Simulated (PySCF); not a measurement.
# C2H10AlNO2Si: what the fields show

The calculation's input:

```
{"job": {"kind": "nmr", "xc": "PBE0", "basis": {"default": "pcSseg-1", "Al": "pcSseg-2"}}, "charge": 0, "multiplicity": 1}
Al    -0.058105     0.495528     0.205403
O     -1.055217    -0.831412    -0.059228
C     -1.199768    -2.138277    -0.486323
O     -0.715268     1.881516     0.916693
C     -1.966812     2.289578     1.358067
N      1.672380     0.581929    -0.206339
Si     2.744220    -0.579820    -0.918911
H     -2.091782    -2.240254    -1.129609
H     -0.329638    -2.500640    -1.064082
H     -1.334145    -2.823930     0.370300
H     -2.734447     1.498618     1.267715
H     -1.925592     2.593978     2.419402
H     -2.320469     3.163788     0.781698
H      2.105156     1.474625     0.025881
H      3.307339    -0.126707    -2.231887
H      1.962831    -1.832403    -1.151813
H      3.910768    -0.906737    -0.036704
```

Command:

```sh
OMP_NUM_THREADS=1 python probes_run.py task.json out
```

Geometry: PBE0-D3(BJ)/def2-SVP.

These are results of PBE0/pcSseg-1 Al:pcSseg-2, SCF density, gas phase, non-relativistic (PySCF 2.14.0), not measurements.

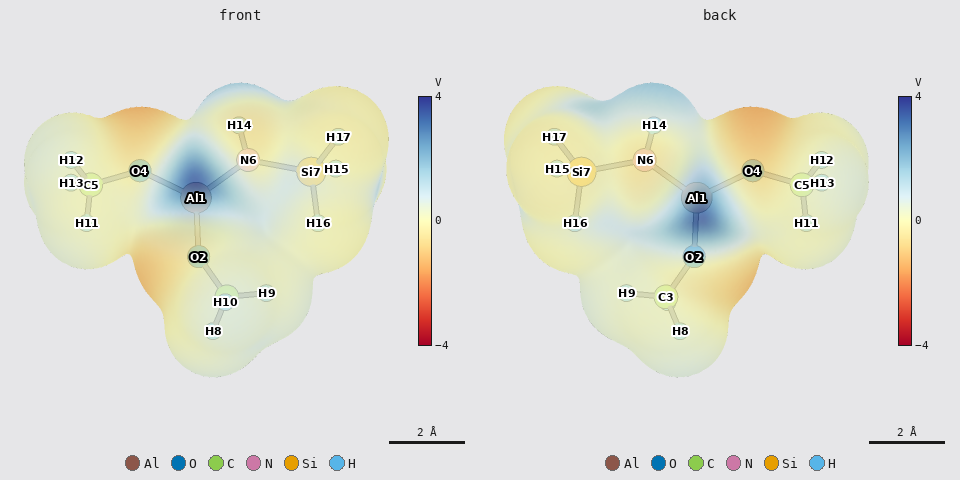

Figure 1. The electrostatic potential painted on the density surface at 0.002 e/bohr³, seen from the front and from behind; the colour scale runs from red (negative) to blue (positive).

> Which sites attract a positive test charge, and which a negative one?

A positive charge is drawn to the negative regions and a negative charge to the positive ones. The most negative region (about −1.3 V) lies over O4, the most positive (about +3.1 V) over Al1. O4 is a likely acceptor of a hydrogen bond.

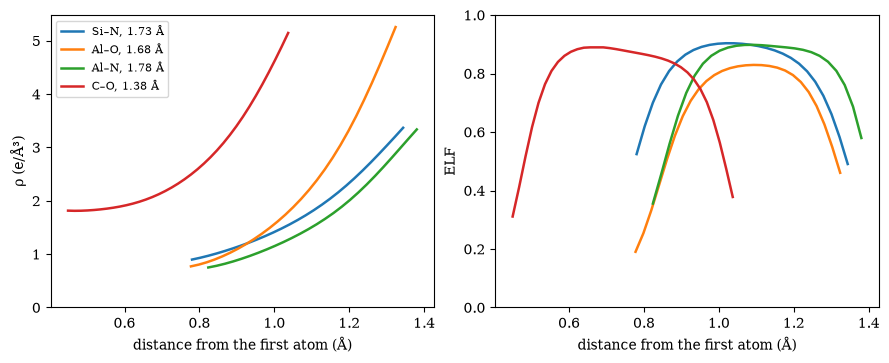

Figure 2. Electron density and electron localisation function along straight lines between neighbouring atoms. The curves leave out the atomic cores.

> What can be read from the curves?

Si–N (1.73 Å): ρ is about 1.1 e/Å³ halfway; the ELF peaks at about 0.90 between the atoms: a polar covalent bond.
Al–O (1.68 Å): the density is about 0.9 e/Å³ at the midpoint; the ELF peaks at about 0.85 in the valence shell of O, 0.6 Å from its nucleus, and is about 0.40 at the midpoint.
Al–N (1.78 Å): the density is about 0.86 e/Å³ at the midpoint; the ELF peaks at about 0.90 in the valence shell of N, 0.7 Å from its nucleus, and is about 0.65 at the midpoint.
C–O (1.38 Å): ρ is about 2.1 e/Å³ halfway, with its minimum of 1.8 e/Å³ about 0.5 Å from C; the ELF peaks at about 0.90 between the atoms: a polar covalent bond.

Time and hardware: the PBE0/pcSseg-1 Al:pcSseg-2 NMR shielding run behind this (17 atoms in its input) took 1.8 min on one thread of Intel Xeon at 2.5 GHz, with a peak memory of 1 GiB. The host was shared, so the time is rough.
